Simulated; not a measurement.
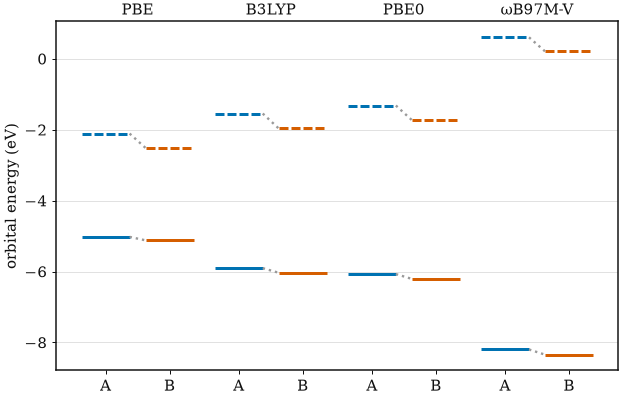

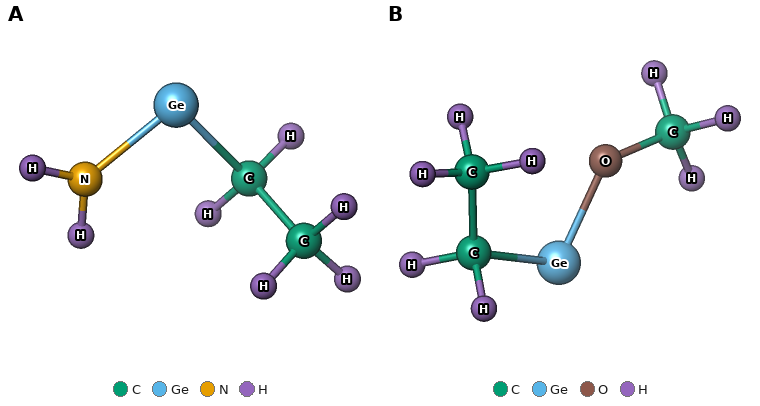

One change: A, C₂H₇GeN (SMILES C[CH2][Ge][NH2]), becomes B, C₃H₈GeO (SMILES C[CH2][Ge][O]C). NH₂ on Ge is replaced by CH₃O (bound through O). HOMO (solid) and LUMO (dashed) computed in def2-TZVPP at PBE0-D4/def2-TZVP geometries, both minima by their frequencies, gas phase. Empty levels above zero depend strongly on the basis.

Q: What does the change do to HOMO and LUMO?

A: PBE: the HOMO falls by 0.10 eV, the LUMO falls by 0.41 eV, and the separation goes from 2.91 to 2.61 eV. B3LYP: the HOMO falls by 0.13 eV, the LUMO falls by 0.42 eV, and the separation goes from 4.36 to 4.07 eV. PBE0: the HOMO falls by 0.14 eV, the LUMO falls by 0.41 eV, and the separation goes from 4.75 to 4.48 eV. ωB97M-V: the HOMO falls by 0.15 eV, the LUMO falls by 0.39 eV, and the separation goes from 8.80 to 8.55 eV.

Q: Do the functionals agree on the effect?

A: They agree on the direction for both levels; the HOMO shift lies between −0.15 and −0.10 eV and the LUMO shift between −0.42 and −0.39 eV, while the separations themselves differ by up to 5.9 eV between functionals.

Note: one conformer of each flexible molecule.
